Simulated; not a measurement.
## Run report: LiBr, single-point calculation

LiBr (2 atoms in the cell), computed with DFT PBE, scalar-relativistic, plane waves, PAW, no spin polarisation.

The structure was made by a generator, so it may or may not be a known phase.

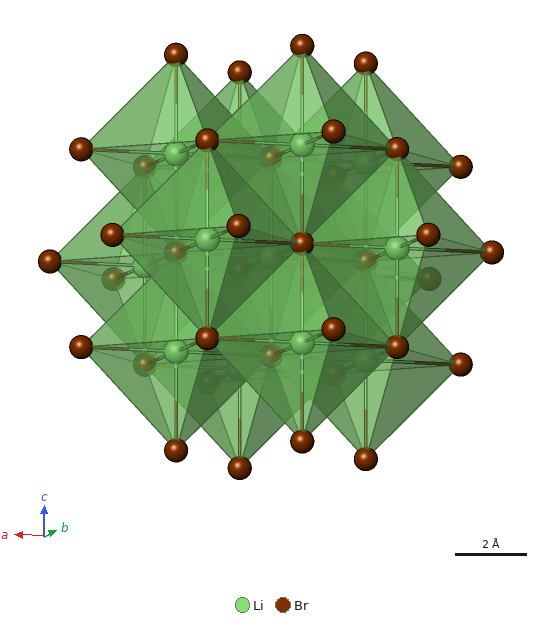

*The input geometry (polyhedral view of the cell 4 times as large as that of the calculation, set on its symmetry axes, seen at an oblique angle; polyhedra are completed across the faces of the cell).*

### The input
```yaml
crystal:
  lattice:
    - [0.0, 2.8460502654, 2.8460502654]
    - [2.8460502654, 0.0, 2.8460502654]
    - [2.8460502654, 2.8460502654, 0.0]
  atoms:
    - { symbol: Li, position: [0.5, 0.5, 0.5] }
    - { symbol: Br, position: [0.0, 0.0, 0.0] }
basis:
  ecutwfc: 420
kpoints:
  mp_grid: { grid: [8, 8, 8] }
hamiltonian:
  xc: pbe
scf:
  occupations: { method: gaussian, width: 0.02 }
output:
  forces: true
  stress: true
  eigenvalues: true
```

Run as:
```bash
dft run input.yaml --threads 4 --pin off --max-ram 8192MiB --backend cpu --events-out ev --progress --plain --runs-dir out
```

### Log
```
Engine: dft, aarch64-unknown-linux-gnu
Pseudopotentials: kind: paw
Pseudopotential: Li, paw, valence charge 3, recommended cutoff 420 eV (normal), Li.paw
Pseudopotential: Br, paw, valence charge 7, recommended cutoff 420 eV (normal), Br.paw
Functional definition: PBE
  parameter kappa = 0.804
  parameter beta = 0.06672455060314922
  exchange = pbe_x(kappa = kappa, mu = beta*pi^2/3)
  correlation = pbe_c(beta = beta)
Crystal: 2 atoms, lattice volume = 46.106 Å³
Basis set: ecut = 420 eV, 893 PW (Γ), exchange–correlation on 54×54×54 points (8 copies of the dense FFT grid, shifted against one another)
Bands: 9, of which v1, the nominal top of the filled ones, is band 5 counted from 1 (4 counted from 0)
Symmetry: 48 space group operations
Space group: Fm-3m (ITA 225), of the structure as read, at distance tolerance 3.6e-5 Å
k-points: 29 of 512
Non-local potential: Li, projectors of the file, l = 0: 3, l = 1: 2, l = 2: 1
Non-local potential: Br, projectors of the file, l = 0: 2, l = 1: 2, l = 2: 2
PAW form: soft (Blöchl's): semilocal exchange-correlation on the pseudo side does not see the compensation charge
PAW one-centre angular grid: Li, 110 points (default); XC on 64 Gauss nodes
PAW one-centre angular grid: Br, 110 points (default); XC on 64 Gauss nodes
Initial density: superposition of atomic densities (neutral atoms: chi_scale 0, normalization atom), corrected by the library's trained network
Initial wavefunctions: pseudopotential atomic-orbital guess
Functional: x = pbe(κ = 0.804, μ = 0.2195149727645171), c = pbe(β = 0.06672455060314922)
SCF iter   1: F=—  HF=-2990.930080 eV  |F-HF|=—  |Δ(HF+E_count)|=         —  Δρ=2.08e-4  dr2=1.74e-5  ethr=1.77e-3  ⟨swp⟩=7.1  Hψ=1968  notcnv=0
preconditioner: auto → none  [insulator: Δε(μ)=4.527 eV  Ē_g=12.439 eV  σ=0.020 eV  W_gap=1.00  n_scr=8 (ndim 8)  ℏωp=15.5 eV  f_vac=0.000  D(μ)=0.00/eV (n_scr^D=0)  ε∞_Penn≈2.5]
SCF iter   2: F=—  HF=-2990.930187 eV  |F-HF|=—  |Δ(HF+E_count)|=   1.08e-4  Δρ=3.57e-4  dr2=1.11e-4  ethr=1.74e-7  ⟨swp⟩=3.1  Hψ=809  notcnv=0
SCF iter   3: F=—  HF=-2990.930153 eV  |F-HF|=—  |Δ(HF+E_count)|=   3.44e-5  Δρ=1.48e-4  dr2=1.82e-5  ethr=1.74e-7  ⟨swp⟩=2.0  Hψ=377  notcnv=0
SCF iter   4: F=—  HF=-2990.930148 eV  |F-HF|=—  |Δ(HF+E_count)|=   5.43e-6  Δρ=7.15e-5  dr2=3.73e-6  ethr=1.74e-7  ⟨swp⟩=2.0  Hψ=377  notcnv=0
SCF iter   5: F=—  HF=-2990.930146 eV  |F-HF|=—  |Δ(HF+E_count)|=   1.15e-6  Δρ=2.88e-5  dr2=6.61e-7  ethr=3.73e-8  ⟨swp⟩=1.6  Hψ=316  notcnv=0
SCF iter   6: F=-2990.930146 eV  HF=-2990.930146 eV  |F-HF|=4.15e-8  |Δ(HF+E_count)|=   2.26e-7  Δρ=8.31e-6  dr2=5.80e-8  ethr=1.00e-9  ⟨swp⟩=3.2  Hψ=1003  notcnv=0
SCF 1 converged in 6 iterations: F = -2990.930146 eV  dr2 = 5.80e-8
  greatest PAW one-centre occupation: 1.000 electrons in one spin orbital (limit 2), on the Li atom at site 0 (counted from 0), in its partial waves of l = 0
```

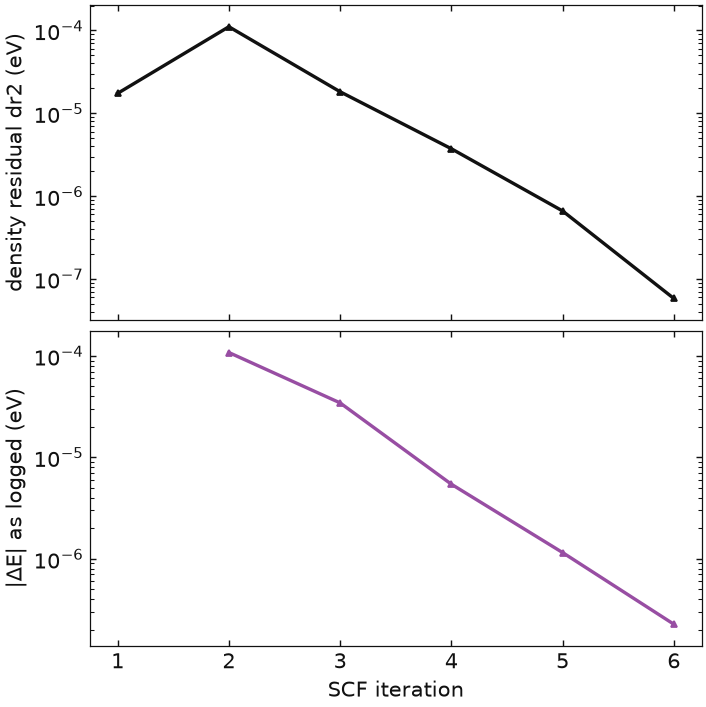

*Convergence of the self-consistent field: density residual dr2 and size of the energy change against the SCF iteration.*

The residual comes down, with one marked jump up, by a factor of about 6, at step 2.

```
SCF converged after 6 iterations
Free energy (F): -2990.930146 eV
Harris-Foulkes:  -2990.930146 eV  (|F-HF|=4.15e-8)
Internal energy: -2990.930146 eV  (E = F + TS)
E sigma→0 (E₀):  -2990.930146 eV
Fermi energy:    3.469656 eV
--- Per-component energies (eV) ---
  E_band       = -109.268153
  E_kinetic    = 154.501517
  E_local      = -331.398938  (includes V_loc(G=0)·N_el)
  E_nonlocal   = 36.906670
  E_hartree    = 86.344643
  E_xc         = -275.427331
  E_vxc        = -117.626512  (∫ρ·V_xc dr)
  E_paw        = -2267.605355  (= ΣΔE_a)
  E_vpaw       = -24.337314  (= ΣTr[D̂ρ^β])
  E_aug_tail   = 0.000008  (compensation charges beyond the density's cutoff)
  E_ewald      = -394.251360
  E_smearing   = -0.000000  (= −TS)
  E_closure    = -0.000000  (closes the sum)
  Σ components = -2990.930146   (vs F -2990.930146, Δ=0.00e0)
--- Forces (eV/Å), atoms counted from 1 ---
  atom   1  Li     0.00000000    -0.00000000    -0.00000000
  atom   2  Br    -0.00000000     0.00000000    -0.00000000
  max |Σ_I F_I| component: 7.35e-30 eV/Å
--- Stress (GPa, compression-positive) ---
       -2.018210      -0.000000      -0.000000
       -0.000000      -2.018210      -0.000000
       -0.000000      -0.000000      -2.018210
  P = ⅓ Tr σ = -2.0182 GPa (-20.182 kbar)
--- Band table (eV; the first three rows and the last of 29) ---
  k-point 0: bands = ["-43.3656", "-11.9134", "1.2037", "1.2037", "1.2037", "5.7355", "11.6201", "11.6201", "11.6201"]
  k-point 1: bands = ["-43.3655", "-11.8643", "0.7006", "1.1688", "1.1688", "6.2387", "10.8310", "11.3523", "11.3523"]
  k-point 2: bands = ["-43.3653", "-11.7412", "-0.2379", "1.0889", "1.0889", "6.8757", "10.2737", "10.2737", "10.5398"]
  k-point 28: bands = ["-43.3649", "-11.4179", "-0.5909", "-0.5909", "0.2415", "8.8676", "9.5563", "10.3484", "10.3484"]
```

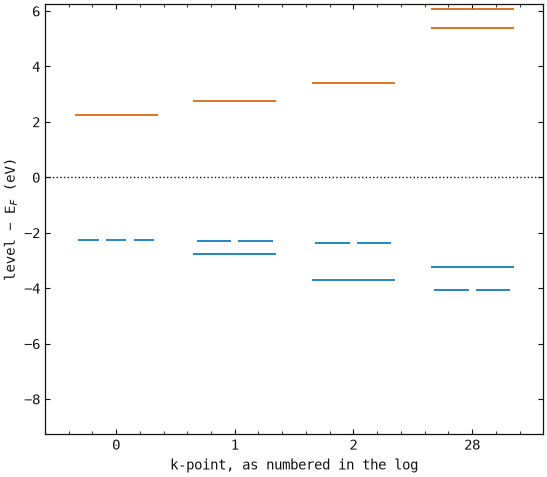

*Kohn–Sham levels near the Fermi level (dotted) at the few k-points that the log prints; levels within 0.02 eV of each other stand side by side.*

Among these points the highest filled and lowest empty levels are 4.53 eV apart, which is the gap on the mesh.

### Summary

```json
{"quantity": "outcome", "value": "converged"}
{"quantity": "space group (tolerance 0.01 Å)", "value": "Fm-3m (225)"}
{"quantity": "electrons treated", "value": "10"}
{"quantity": "free energy", "value": "−2990.9301 eV"}
{"quantity": "Fermi energy", "value": "3.470 eV"}
{"quantity": "gap on the k-point mesh", "value": "4.53 eV"}
{"quantity": "pressure", "value": "−2.02 GPa"}
{"quantity": "largest force (length of the vector)", "value": "under 0.001 eV/Å"}
{"quantity": "hardware", "value": "4 threads of Arm Neoverse V2, 24 GiB of memory available, shared host"}
{"quantity": "peak memory", "value": "0.28 GiB"}
```

The PBE single point behind this (2 atoms in its input) took 0.31 s on 4 threads of Arm Neoverse V2. The machine was shared with other jobs. The program was a development build.
